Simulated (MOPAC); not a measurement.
**Run report: CH7NOSi, optimise+frequencies calculation**

- system: CH7NOSi, SMILES NC[SiH2]O
- method: PM6-DH+, closed shell, dispersion DH+, COSMO solvent toluene (MOPAC 23.2.5)

The run did not end well. The geometry comes from this level: GFN2-xTB.

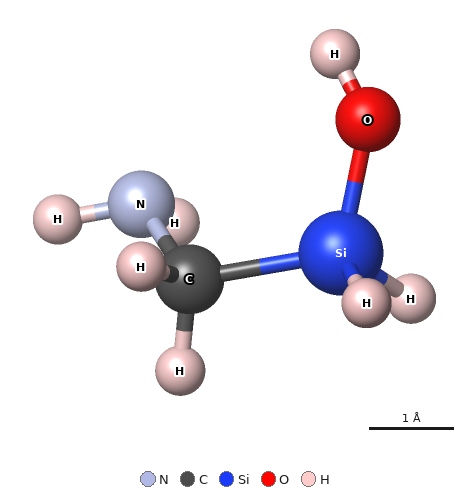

**Figure 1.** The input geometry (ball-and-stick view, seen at a tilt).

## Input (calc.mop)
```
PM6-DH+ EPS=2.37 MMOK CYCLES=60 GNORM=20 CHARGE=0 NLLSQ AUX(PRECISION=6) THREADS=1


N     0.000000  0    0.000000  0    0.000000  0   0   0   0
C     1.465110  1    0.000000  0    0.000000  0   1   0   0
Si    1.910570  1  107.760130  1    0.000000  0   2   1   0
O     1.621747  1  107.654970  1   42.947200  1   3   2   1
H     1.015835  1  110.650210  1 -175.072780  1   1   2   3
H     1.015115  1  106.944600  1  119.152290  1   1   5   2
H     1.098167  1  112.871410  1  -57.252830  1   2   1   6
H     1.092096  1  106.535180  1  117.305390  1   2   7   1
H     1.467335  1  109.638640  1  118.281650  1   3   4   2
H     1.457354  1  112.053980  1 -118.307900  1   3   9   4
H     0.956480  1  118.126070  1 -140.706980  1   4   3  10

PM6-DH+ THERMO OLDGEO FORCE MMOK EPS=2.37 AUX(PRECISION=6) T=10M THREADS=1
vibrations at the optimised geometry
```

Hardware: 1 thread of Intel Xeon (Granite Rapids), 64 GiB of memory available, shared host.

Launch command:
```bash
mopac calc.mop
```

## What the program printed
```
MOPAC v23.2.5
PM6-DH+ CALCULATION RESULTS

 *  PM6-DH+    - CORRECT DISPERSION AND HYDROGEN BOND TERMS USING PM6-DH+
 *  MMOK       - APPLY MM CORRECTION TO CONH BARRIER
 *
 *
 *
 *                 CHARGE ON SYSTEM = 0
 *
 *
 *
 *  EPS=2.37   - USE COSMO IMPLICIT SOLVATION MODEL
 *  NLLSQ      - GRADIENTS TO BE MINIMIZED USING NLLSQ.
 *  THREADS=1  - MULTI-THREADING NOT USED
 *  CYCLES=    - DO A MAXIMUM OF 60 STEPS
 *  GNORM      - EXIT WHEN GRADIENT NORM DROPS BELOW 20.000
 *  AUX        - OUTPUT AUXILIARY INFORMATION
PM6-DH+ EPS=2.37 MMOK CYCLES=60 GNORM=20 CHARGE=0 NLLSQ AUX(PRECISION=6) THREADS=1

  ATOM    CHEMICAL      BOND LENGTH      BOND ANGLE     TWIST ANGLE
 NUMBER    SYMBOL       (ANGSTROMS)      (DEGREES)       (DEGREES)
   (I)                     NA:I           NB:NA:I       NC:NB:NA:I       NA    NB    NC
     1       N          0.00000000       0.0000000       0.0000000        0     0     0
     2       C          1.46511000  *    0.0000000       0.0000000        1     0     0
     3      Si          1.91057000  *  107.7601300  *    0.0000000        2     1     0
     4       O          1.62174700  *  107.6549700  *   42.9472000  *     3     2     1
     5       H          1.01583500  *  110.6502100  * -175.0727800  *     1     2     3
     6       H          1.01511500  *  106.9446000  *  119.1522900  *     1     5     2
     7       H          1.09816700  *  112.8714100  *  -57.2528300  *     2     1     6
     8       H          1.09209600  *  106.5351800  *  117.3053900  *     2     7     1
     9       H          1.46733500  *  109.6386400  *  118.2816500  *     3     4     2
    10       H          1.45735400  *  112.0539800  * -118.3079000  *     3     9     4
    11       H          0.95648000  *  118.1260700  * -140.7069800  *     4     3    10

          CARTESIAN COORDINATES

    NO.       ATOM           X           Y           Z

     1         N          0.0000      0.0000      0.0000
     2         C          1.4651      0.0000      0.0000
     3        Si          2.0479      1.8195      0.0000
     4         O          1.1207      2.6330      1.0529
     5         H         -0.3582     -0.9471      0.0816
     6         H         -0.3383      0.3692     -0.8830
     7         H          1.8919     -0.5740     -0.8332
     8         H          1.7868     -0.4977      0.9173
     9         H          1.8690      2.3750     -1.3463
    10         H          3.4227      1.9471      0.4663
    11         H          0.2741      2.2574      1.2920

 "Third-Generation Hydrogen-Bonding Corrections for Semiempirical QM Methods and Force Fields"

           Empirical Formula: C H7 N O Si  =    11 atoms

      MOLECULAR POINT GROUP   :   C1

      RHF CALCULATION, NO. OF DOUBLY OCCUPIED LEVELS = 13

      Transition state refinement using NLLSQ

          *********************************************
          *                                           *
          *                 WARNING                   *
          *                                           *
          *********************************************

          Dispersion parameters missing for Silicon

          *********************************************
          *                                           *
          *              END OF WARNING               *
          *                                           *
          *********************************************

 CYCLE:     1 TIME:   0.027 TIME LEFT:  2.00D  GRAD.:    21.579 HEAT: -75.59865
 CYCLE:     2 TIME:   0.016 TIME LEFT:  2.00D  GRAD.:    18.340 HEAT: -75.92304
 CYCLE:     3 TIME:   0.012 TIME LEFT:  2.00D  GRAD.:    18.060 HEAT: -76.04290
 CYCLE:     4 TIME:   0.016 TIME LEFT:  2.00D  GRAD.:    17.771 HEAT: -76.05725
 CYCLE:     5 TIME:   0.016 TIME LEFT:  2.00D  GRAD.:    16.358 HEAT: -76.34867
 CYCLE:     6 TIME:   0.016 TIME LEFT:  2.00D  GRAD.:    15.533 HEAT: -76.58510
 CYCLE:     7 TIME:   0.016 TIME LEFT:  2.00D  GRAD.:    15.380 HEAT: -76.63177
 CYCLE:     8 TIME:   0.023 TIME LEFT:  2.00D  GRAD.:    15.273 HEAT: -76.72565
 CYCLE:     9 TIME:   0.016 TIME LEFT:  2.00D  GRAD.:    14.868 HEAT: -77.10300
 CYCLE:    10 TIME:   0.023 TIME LEFT:  2.00D  GRAD.:    13.477 HEAT: -77.91318
 CYCLE:    11 TIME:   0.016 TIME LEFT:  2.00D  GRAD.:    13.031 HEAT: -77.93895
 CYCLE:    12 TIME:   0.012 TIME LEFT:  2.00D  GRAD.:    12.832 HEAT: -77.93984
 CYCLE:    13 TIME:   0.023 TIME LEFT:  2.00D  GRAD.:    12.638 HEAT: -78.27771
 CYCLE:    14 TIME:   0.016 TIME LEFT:  2.00D  GRAD.:    12.387 HEAT: -78.34872
 CYCLE:    15 TIME:   0.012 TIME LEFT:  2.00D  GRAD.:    12.343 HEAT: -78.40443
 CYCLE:    16 TIME:   0.016 TIME LEFT:  2.00D  GRAD.:    12.208 HEAT: -78.37688
 CYCLE:    17 TIME:   0.012 TIME LEFT:  2.00D  GRAD.:    12.186 HEAT: -78.38141
 CYCLE:    18 TIME:   0.016 TIME LEFT:  2.00D  GRAD.:    12.160 HEAT: -78.40698
 CYCLE:    19 TIME:   0.012 TIME LEFT:  2.00D  GRAD.:    12.127 HEAT: -78.44493
 CYCLE:    20 TIME:   0.012 TIME LEFT:  2.00D  GRAD.:    12.126 HEAT: -78.44663
 CYCLE:    21 TIME:   0.008 TIME LEFT:  2.00D  GRAD.:    12.127 HEAT: -78.44664
 CYCLE:    22 TIME:   0.020 TIME LEFT:  2.00D  GRAD.:    12.116 HEAT: -78.44222
 CYCLE:    23 TIME:   0.012 TIME LEFT:  2.00D  GRAD.:    12.115 HEAT: -78.44331
 CYCLE:    24 TIME:   0.008 TIME LEFT:  2.00D  GRAD.:    12.115 HEAT: -78.44337
 CYCLE:    25 TIME:   0.012 TIME LEFT:  2.00D  GRAD.:    12.114 HEAT: -78.44335
 CYCLE:    26 TIME:   0.012 TIME LEFT:  2.00D  GRAD.:    12.114 HEAT: -78.44284
 CYCLE:    27 TIME:   0.012 TIME LEFT:  2.00D  GRAD.:    12.114 HEAT: -78.44324
 CYCLE:    28 TIME:   0.012 TIME LEFT:  2.00D  GRAD.:    12.114 HEAT: -78.44305
 CYCLE:    29 TIME:   0.012 TIME LEFT:  2.00D  GRAD.:    12.110 HEAT: -78.44482
 CYCLE:    30 TIME:   0.012 TIME LEFT:  2.00D  GRAD.:    12.111 HEAT: -78.44451
 CYCLE:    31 TIME:   0.012 TIME LEFT:  2.00D  GRAD.:    12.111 HEAT: -78.44451
 CYCLE:    32 TIME:   0.012 TIME LEFT:  2.00D  GRAD.:    12.107 HEAT: -78.44669
 CYCLE:    33 TIME:   0.012 TIME LEFT:  2.00D  GRAD.:    12.108 HEAT: -78.44634
 CYCLE:    34 TIME:   0.012 TIME LEFT:  2.00D  GRAD.:    12.108 HEAT: -78.44664
 CYCLE:    35 TIME:   0.012 TIME LEFT:  2.00D  GRAD.:    12.108 HEAT: -78.44699
 CYCLE:    36 TIME:   0.012 TIME LEFT:  2.00D  GRAD.:    12.106 HEAT: -78.44906
 CYCLE:    37 TIME:   0.012 TIME LEFT:  2.00D  GRAD.:    12.107 HEAT: -78.44834
 CYCLE:    38 TIME:   0.012 TIME LEFT:  2.00D  GRAD.:    12.106 HEAT: -78.44732
 CYCLE:    39 TIME:   0.012 TIME LEFT:  2.00D  GRAD.:    12.106 HEAT: -78.44796
 CYCLE:    40 TIME:   0.012 TIME LEFT:  2.00D  GRAD.:    12.100 HEAT: -78.45928
 CYCLE:    41 TIME:   0.012 TIME LEFT:  2.00D  GRAD.:    12.066 HEAT: -78.50404
 CYCLE:    42 TIME:   0.016 TIME LEFT:  2.00D  GRAD.:    12.062 HEAT: -78.50652
 CYCLE:    43 TIME:   0.035 TIME LEFT:  2.00D  GRAD.:    11.506 HEAT: -79.93850
 CYCLE:    44 TIME:   0.023 TIME LEFT:  2.00D  GRAD.:    11.124 HEAT: -80.11504
 CYCLE:    45 TIME:   0.020 TIME LEFT:  2.00D  GRAD.:    11.125 HEAT: -80.12218
 CYCLE:    46 TIME:   0.012 TIME LEFT:  2.00D  GRAD.:    11.124 HEAT: -80.12304
 CYCLE:    47 TIME:   0.012 TIME LEFT:  2.00D  GRAD.:    11.125 HEAT: -80.12307
 CYCLE:    48 TIME:   0.008 TIME LEFT:  2.00D  GRAD.:    11.125 HEAT: -80.12301
 CYCLE:    49 TIME:   0.012 TIME LEFT:  2.00D  GRAD.:    11.125 HEAT: -80.12312
 CYCLE:    50 TIME:   0.012 TIME LEFT:  2.00D  GRAD.:    11.126 HEAT: -80.12310
 CYCLE:    51 TIME:   0.012 TIME LEFT:  2.00D  GRAD.:    11.123 HEAT: -80.12321
 CYCLE:    52 TIME:   0.012 TIME LEFT:  2.00D  GRAD.:    11.119 HEAT: -80.12181
 CYCLE:    53 TIME:   0.008 TIME LEFT:  2.00D  GRAD.:    11.118 HEAT: -80.12165
 CYCLE:    54 TIME:   0.008 TIME LEFT:  2.00D  GRAD.:    11.118 HEAT: -80.12156
 CYCLE:    55 TIME:   0.012 TIME LEFT:  2.00D  GRAD.:    11.115 HEAT: -80.12135
 CYCLE:    56 TIME:   0.008 TIME LEFT:  2.00D  GRAD.:    11.104 HEAT: -80.11953
 CYCLE:    57 TIME:   0.008 TIME LEFT:  2.00D  GRAD.:    11.103 HEAT: -80.12102
 CYCLE:    58 TIME:   0.012 TIME LEFT:  2.00D  GRAD.:    11.103 HEAT: -80.12119
 CYCLE:    59 TIME:   0.012 TIME LEFT:  2.00D  GRAD.:    11.104 HEAT: -80.12117
 CYCLE:    60 TIME:   0.012 TIME LEFT:  2.00D  GRAD.:    11.087 HEAT: -80.12167

          - - - - - - - TIME UP - - - - - - -

           - THE CALCULATION IS BEING DUMPED TO DISK
             RESTART IT USING THE KEY-WORD "RESTART"

          CURRENT VALUE OF GEOMETRY

 PM6-DH+ EPS=2.37 MMOK CYCLES=60 GNORM=20 CHARGE=0 NLLSQ AUX(PRECISION=6) THREADS=1

  N     0.00000000 +0    0.0000000 +0    0.0000000 +0     0     0     0
  C     1.49505186 +1    0.0000000 +0    0.0000000 +0     1     0     0
 Si     1.88205534 +1  114.7192286 +1    0.0000000 +0     2     1     0
  O     1.63535929 +1  111.6570049 +1   43.2870470 +1     3     2     1
  H     1.01770535 +1  109.0560736 +1 -174.5546802 +1     1     2     3
  H     1.01550205 +1  106.1259008 +1  118.6119522 +1     1     5     2
  H     1.12368288 +1  113.9453196 +1  -54.9961093 +1     2     1     6
  H     1.12199933 +1  104.5788877 +1  118.1263512 +1     2     7     1
  H     1.45424216 +1  107.7251529 +1  120.8824207 +1     3     4     2
  H     1.45545168 +1  111.4975111 +1 -117.4902412 +1     3     9     4
  H     0.93024377 +1  135.8812290 +1 -140.6538642 +1     4     3    10

                              PM6-DH+ CALCULATION RESULTS

 *  PM6-DH+    - CORRECT DISPERSION AND HYDROGEN BOND TERMS USING PM6-DH+
 *  MMOK       - APPLY MM CORRECTION TO CONH BARRIER
 *  EPS=2.37   - USE COSMO IMPLICIT SOLVATION MODEL
 *  OLDGEO     - PREVIOUS GEOMETRY TO BE USED
 *  FORCE      - FORCE CALCULATION SPECIFIED
 *  THREADS=1  - MULTI-THREADING NOT USED
 *  AUX        - OUTPUT AUXILIARY INFORMATION
 *  THERMO     - THERMODYNAMIC QUANTITIES TO BE CALCULATED
PM6-DH+ THERMO OLDGEO FORCE MMOK EPS=2.37 AUX(PRECISION=6) T=10M THREADS=1
 vibrations at the optimised geometry

  ATOM    CHEMICAL      BOND LENGTH      BOND ANGLE     TWIST ANGLE
 NUMBER    SYMBOL       (ANGSTROMS)      (DEGREES)       (DEGREES)
   (I)                     NA:I           NB:NA:I       NC:NB:NA:I       NA    NB    NC
     1       N          0.00000000       0.0000000       0.0000000        0     0     0
     2       C          1.49505186  *    0.0000000       0.0000000        1     0     0
     3      Si          1.88205534  *  114.7192286  *    0.0000000        2     1     0
     4       O          1.63535929  *  111.6570049  *   43.2870470  *     3     2     1
     5       H          1.01770535  *  109.0560736  * -174.5546802  *     1     2     3
     6       H          1.01550205  *  106.1259008  *  118.6119522  *     1     5     2
     7       H          1.12368288  *  113.9453196  *  -54.9961093  *     2     1     6
     8       H          1.12199933  *  104.5788877  *  118.1263512  *     2     7     1
     9       H          1.45424216  *  107.7251529  *  120.8824207  *     3     4     2
    10       H          1.45545168  *  111.4975111  * -117.4902412  *     3     9     4
    11       H          0.93024377  *  135.8812290  * -140.6538642  *     4     3    10

          CARTESIAN COORDINATES

    NO.       ATOM           X           Y           Z

     1         N          0.0000      0.0000      0.0000
     2         C          1.4951      0.0000      0.0000
     3        Si          2.2821      1.7096      0.0000
     4         O          1.5294      2.7205      1.0421
     5         H         -0.3323     -0.9576      0.0913
     6         H         -0.3495      0.3360     -0.8923
     7         H          1.9511     -0.5797     -0.8477
     8         H          1.8483     -0.5275      0.9251
     9         H          2.1952      2.2972     -1.3274
    10         H          3.6642      1.5855      0.4390
    11         H          0.6923      2.7616      1.4456

 "Third-Generation Hydrogen-Bonding Corrections for Semiempirical QM Methods and Force Fields"

           Empirical Formula: C H7 N O Si  =    11 atoms

      MOLECULAR POINT GROUP   :   C1

      RHF CALCULATION, NO. OF DOUBLY OCCUPIED LEVELS = 13

          HEAT OF FORMATION =     -80.121670 KCALS/MOLE

          CARTESIAN COORDINATE DERIVATIVES

   NUMBER  ATOM         X            Y            Z

     1       N     -1.154250    -0.201228    -3.844266
     2       C     -1.155550    -1.326953     0.322255
     3      Si     -1.784203    -0.645611    -0.116287
     4       O      5.516200    12.044058     6.126229
     5       H      0.541071     1.511636     1.309403
     6       H      0.510711     0.226519     2.532571
     7       H      0.269701    -0.949891    -0.145230
     8       H      0.423045    -0.295289    -0.189018
     9       H     -0.697847    -0.778428    -0.243582
    10       H      0.054241    -0.534269    -0.309278
    11       H     -2.523116    -9.050536    -5.442796

 DIPOLE           X         Y         Z       TOTAL
 POINT-CHG.     0.664    -0.645    -0.951     1.327
 HYBRID        -1.086    -1.206    -0.135     1.629
 SUM           -0.422    -1.851    -1.086     2.187

          GRADIENT NORM =  19.17651

 THE GEOMETRY IS NOT AT A STATIONARY POINT ON THE POTENTIAL ENERGY SURFACE

 EITHER ADD 'LET' OR OPTIMIZE THE GEOMETRY SO THAT THE GEOMETRY IS AT A STATIONARY POINT.
 (FOR A TRANSITION STATE, USE 'TS', FOR A GROUND STATE DO A NORMAL GEOMETRY OPTIMIZATION)

          Gradient in FORCE is too large, geometry is not at a stationary point on the P.E.S.

 *                                                                                     *
 *     Error and normal termination messages reported in this calculation              *
 *                                                                                     *
 * Gradient in FORCE is too large, geometry is not at a stationary point on the P.E.S. *
 * JOB ENDED NORMALLY                                                                  *
 *                                                                                     *

 TOTAL JOB TIME:             1.69 SECONDS

 == MOPAC DONE ==
```

## What the run reported

- outcome: not converged
- heat of formation: −80.12 kcal/mol
- basis functions: 28
- wall time: 0.89 s
- peak memory: 0.068 GiB

## What went wrong

Settings chosen away from the usual ones: cycles; gnorm; keyword; opt. The run did not converge. Its last values are not results. Notes on the run: Gradient in FORCE is too large, geometry is not at a stationary point on the P.E.S.
